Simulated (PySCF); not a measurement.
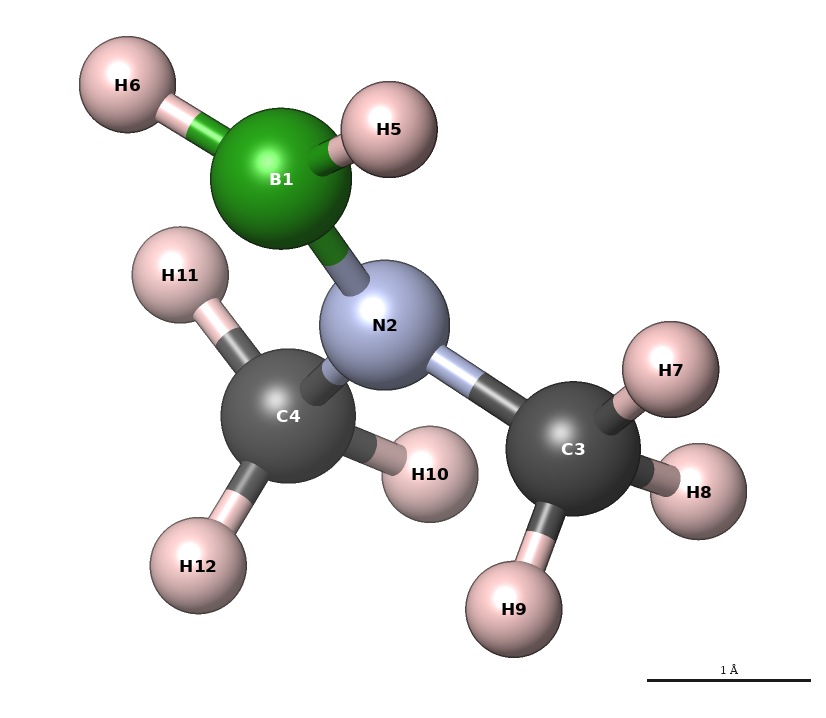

Numbered structure. Geometry: a distorted geometry made from a computed GFN2-xTB structure, not a minimum.

Question: What is the geometry at N2?

Answer: N2 has 3 neighbours (B1 at 1.40, C3 at 1.45, C4 at 1.49 Å); the arrangement is trigonal planar.

Question: Describe the coordination of atom 4.

Answer: C4 has 4 neighbours (N2 at 1.49, H10 at 1.19, H11 at 1.18, H12 at 1.12 Å); the arrangement is tetrahedral.

Question: How are the neighbours of atom 3 arranged?

Answer: C3 has 4 neighbours (N2 at 1.45, H7 at 1.15, H8 at 1.18, H9 at 1.09 Å); the arrangement is tetrahedral.

The PBE0/pcSseg-1 NMR shielding run behind this (12 atoms in its input) took 5.9 s of wall time on one thread (processor not recorded).
